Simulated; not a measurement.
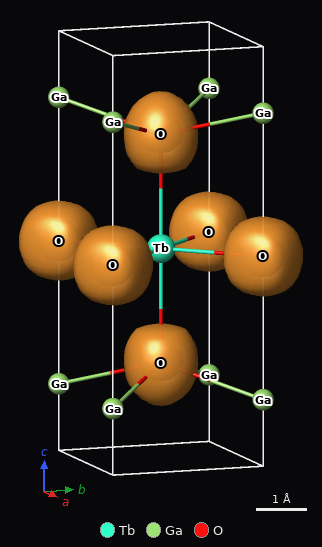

Figure. TbGa2O3. Isosurface of the ELF at 0.75 (orange), seen slightly off an axis. Core shells and regions of very low density are left out. Sticks mark near contacts.

Space group P4/mmm; a generated structure, not necessarily the stable one; changed on purpose from its base cell (volume × 1.06, shape and atoms relaxed); computed pressure about −5 GPa in this cell; computed without spin polarisation; no Hubbard U on the f states and no spin–orbit coupling.

All numbers below come from DFT PBE, scalar-relativistic, plane waves, PAW; 4f electrons in the core of a trivalent norm-conserving potential.

Q: What do the ELF domains correspond to?

A: At this value the surface marks out three regions wrapped around O (the valence shell of each), counted in one cell of 6 atoms. Any copies at cell faces, edges or corners count once.

Values along some short contacts:
Tb–O (2.30 Å): the ELF peaks at about 0.80 in the valence shell of O, 0.6 Å from its nucleus, and drops to about 0.15 between the two atoms; no shared electron pair shows on this line. Ga–O (2.37 Å): the ELF is about 0.20 at the midpoint: no localised pair shows between them.

Timing: the PBE fixed-volume relaxation behind this (6 atoms in its input) took 75 s on one thread of Intel Xeon 6975P-C (Granite Rapids), with a peak memory of 0.63 GiB. Launch command: `dft run input.yaml --threads 1 --pin off --max-ram 2816MiB --backend cpu --events-out ev --progress --plain --runs-dir out`. The host was shared, so the time is rough. The program was a development build.
